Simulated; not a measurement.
**AlFH3NO: density, localisation and related maps**

Input

```
crystal:
  periodic: [false, false, false]
  atoms:
    - { symbol: Al, position_ang: [0.0, 0.0, 0.0] }
    - { symbol: F, position_ang: [0.0, 0.0, 1.69] }
    - { symbol: O, position_ang: [1.5415, 0.0, -0.89] }
    - { symbol: H, position_ang: [1.8414, -0.9519, -1.0449] }
    - { symbol: "N", position_ang: [-1.6627, 0.0, -0.96] }
    - { symbol: H, position_ang: [-2.3316, -0.8164, -0.8614] }
    - { symbol: H, position_ang: [-1.9118, 0.8164, -1.5886] }
basis:
  gaussian: { orbitals: def2-SVP }
hamiltonian:
  xc: r2scan
  dispersion: d4
relax:
  f_tol: 0.02
  max_steps: 40
output:
  orbitals: {}
```

Run with:

```sh
dft run input.yaml --threads 1 --pin off --max-ram 2048MiB --backend cpu --events-out ev --progress --plain --runs-dir out
```

The fields are those of the run's last geometry, not of the input's.

Method: RKS r2SCAN-D4/def2-SVP.

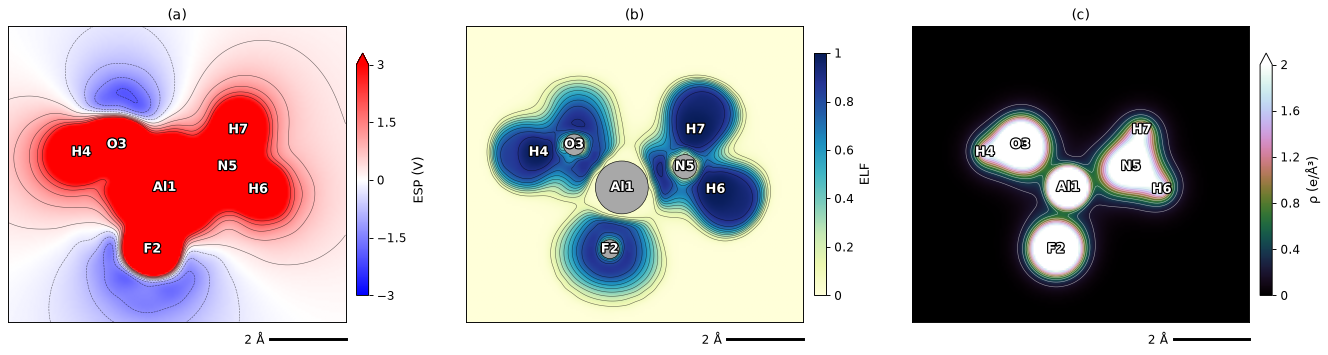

Figure 1. (a) molecular electrostatic potential; (b) ELF; (c) total electron density on the molecular plane. Grey discs cover the atomic cores in the ELF map.

Interpret the plot.

The section cuts through Al, F, O, H and N sites.
Al–F (1.66 Å): the density is about 0.78 e/Å³ at the midpoint; the ELF peaks at about 0.85 in the valence shell of F, 0.6 Å from its nucleus, and is about 0.25 at the midpoint.
Al–O (1.69 Å): ρ at the midpoint is about 0.85 e/Å³; the ELF peaks at about 0.85 in the valence shell of O, 0.6 Å from its nucleus, and is about 0.40 at the midpoint.
Al–N (1.76 Å): ρ at the midpoint is about 0.86 e/Å³; the ELF peaks at about 0.90 in the valence shell of N, 0.7 Å from its nucleus, and is about 0.60 at the midpoint.
O–H (0.96 Å): ρ is about 3.6 e/Å³ halfway; the ELF climbs to about 1 towards the hydrogen, as it does in any bond to H (a covalent bond by its length).
N–H (1.01 Å): ρ at the midpoint is about 2.7 e/Å³; the ELF climbs to about 1 towards the hydrogen: an ordinary covalent bond to hydrogen.
The ELF also peaks beside F2 and O3, away from the bonds: lone-pair regions.
In this plane, outside the dense part of the molecule, the potential is most negative (−2.0 V) near O3.

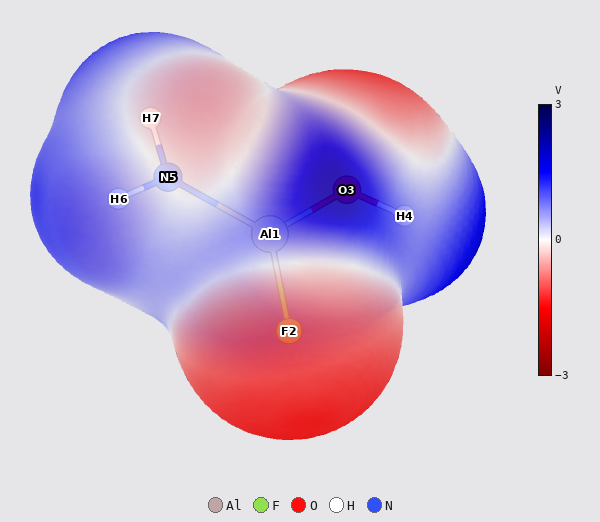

Figure 2. The electrostatic potential painted on the density surface at 0.001 e/bohr³, seen at a tilt; red is negative and blue positive.

Which sites attract a positive test charge, and which a negative one?

A positive charge is drawn to the negative regions and a negative charge to the positive ones. The most negative region (about −1.4 V) lies over F2 and O3, the most positive (about +2.0 V) over Al1.

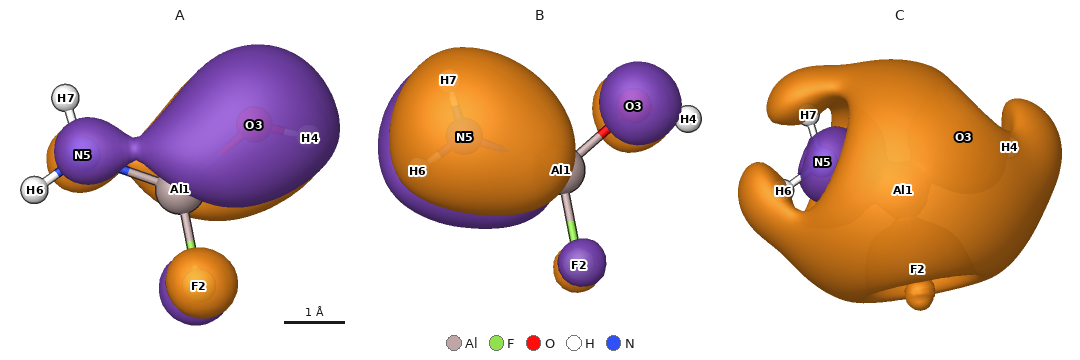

Figure 3. Three frontier orbitals at ±0.06 Å⁻³ᐟ² (orange and purple are the two phases), in no order.

Order the three orbitals by energy and name them.

A is the HOMO−1 (−7.66 eV). It lies mainly on O3 (about 80 %); it changes sign across the molecular plane (π type). B is the HOMO (−6.14 eV). Its weight (Hirshfeld) is mainly on N5 (about 70 %); it changes sign across the molecular plane (π type). C is the LUMO (−0.38 eV). It lies mainly on Al1 (about 60 %), O3 (about 10 %), N5 (about 10 %) and F2 (about 10 %); it is symmetric in the molecular plane (an in-plane orbital: σ, lone-pair or in-plane π type).

What is the HOMO–LUMO gap?

5.76 eV between the orbital energies.

Time and hardware: the r2SCAN-D4/def2-SVP relaxation behind this (7 atoms in its input) needed 45 s on one thread of Arm Neoverse V2, with a peak memory of 0.16 GiB. The host was shared, and the program was a development build.
